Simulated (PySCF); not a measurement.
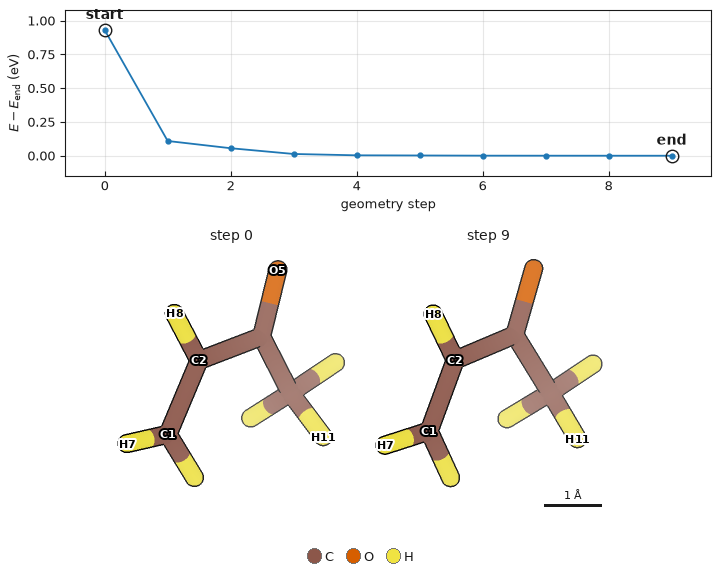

First and last geometry of a relaxation of C4H6O, with the history of the run. A stick model, seen from a free direction.

The start comes from MMFF94s. Its atoms were then displaced at random by about 0.03 Å.

Computed with PBE0-D3(BJ)/def2-SVP geometry optimisation, gas phase (PySCF 2.14.0, density-fitted response routines). 

Q: Read the history and describe the run.

A: It converged. The largest moves after the best rigid fit, 0.091 Å, are those of C atoms. Largest moves by element: C 0.091 Å, H 0.063 Å, O 0.031 Å. Among the contacts that change: C–C 1.381 → 1.509 Å, C–H 1.208 → 1.097 Å, C–C 1.415 → 1.336 Å, C–H 1.150 → 1.095 Å. Among the angles between lasting bonds that change: H–C–H 99.9° → 109.4°, H–C–H 125.3° → 116.7°, C–C–H 115.3° → 122.0°. The energy falls by 0.931 eV in 9 geometry steps.

```tsv
step	E − E(0), eV
0	0.0000
1	-0.8214
2	-0.8750
3	-0.9176
4	-0.9276
5	-0.9287
6	-0.9301
7	-0.9303
8	-0.9305
9	-0.9306
```

Cost: the PBE0-D3(BJ)/def2-SVP geometry optimisation behind this (11 atoms in its input) took 49 s (wall time) on one thread of Arm Neoverse N1, with a peak memory of 0.4 GiB. The host was shared with other jobs, which can slow a run.
